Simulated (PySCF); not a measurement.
**C₆H₁₀OSi: density, localisation and related maps**

The calculation's input:

```
{"job": {"kind": "uv", "xc": "CAM-B3LYP", "basis": "def2-SVPD", "nstates": 8, "ntriplets": 3}, "charge": 0, "multiplicity": 1}
C      3.007095     1.302768     0.227204
C      1.821641     0.487508     0.391015
C      0.840293    -0.185813     0.545156
C     -0.336424    -0.992318     0.692933
Si    -0.918053    -2.105281    -0.764727
O     -2.238245    -1.138003    -0.561054
C     -1.691326    -0.283707     0.462006
C     -1.599391     1.143170    -0.033509
H      3.643818     0.889550    -0.555462
H      2.724477     2.318831    -0.049098
H      3.571136     1.336473     1.159548
H     -0.312331    -1.501284     1.658137
H     -1.196265    -3.497316    -0.436792
H     -0.243600    -1.896858    -2.038862
H     -2.352656    -0.339815     1.332462
H     -1.200147     1.782075     0.750108
H     -2.587099     1.496693    -0.319414
H     -0.941684     1.189645    -0.897968
```

Run with:

```sh
OMP_NUM_THREADS=1 python probes_run.py task.json out
```

Geometry: GFN2-xTB.

Theory: CAM-B3LYP/def2-SVPD, SCF density, gas phase (PySCF).

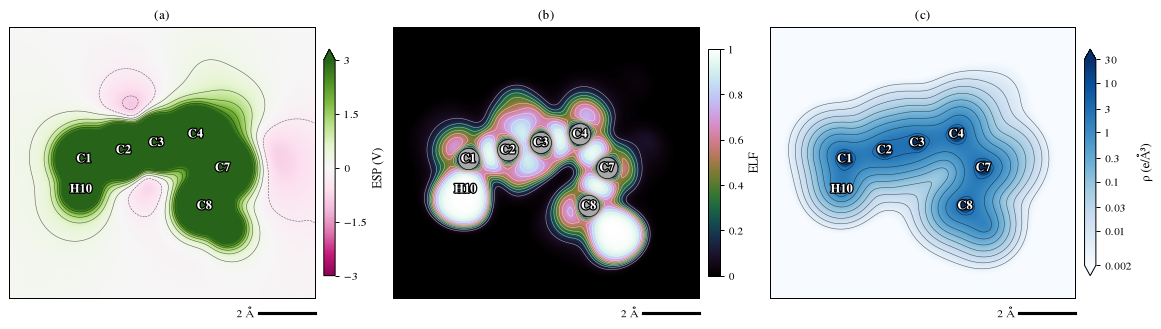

Figure 1. (a) molecular electrostatic potential; (b) ELF; (c) electron density on the plane of atoms C3, C4 and C7. Grey discs cover the atomic cores in the ELF map.

### What do the fields say about this system?

The plane passes through C and H nuclei. C–C (1.20 Å): the density is about 2.7 e/Å³ at the midpoint; the ELF peaks at about 0.85 between the atoms: a multiple bond. C–H (1.09 Å): ρ at the midpoint is about 2 e/Å³; the ELF climbs to about 1 towards the hydrogen, as it does in any bond to H; a covalent bond by its length. In this plane, outside the dense part of the molecule, the potential is most negative (−0.9 V) near C2.

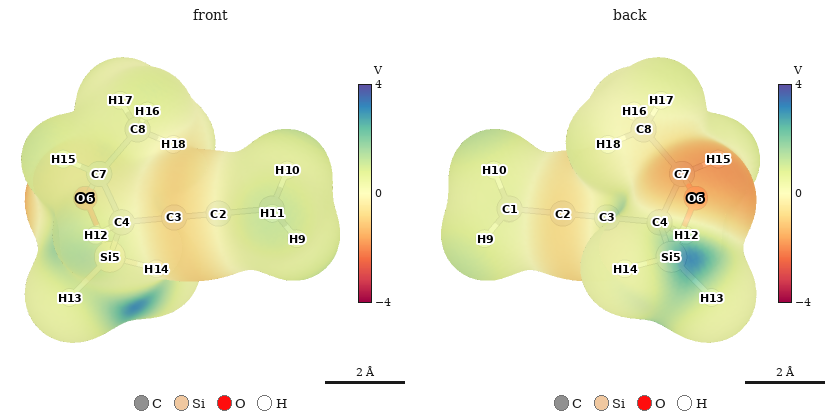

Figure 2. The molecular electrostatic potential painted on the density surface at 0.004 e/bohr³, seen from the front and from behind; red is negative and blue positive.

### Describe the electrostatic potential map.

The most negative region (about −1.9 V) lies over O6, the most positive (about +3.0 V) over Si5. O6 is a likely acceptor of a hydrogen bond.

### How polar is the molecule by this calculation?

Its dipole moment is 1.52 D.

The TDDFT CAM-B3LYP/def2-SVPD run behind this (18 atoms in its input) took 34 s (wall time) on one thread of AMD EPYC 9R45, with a peak memory of 1.2 GiB. The host was shared with other jobs.
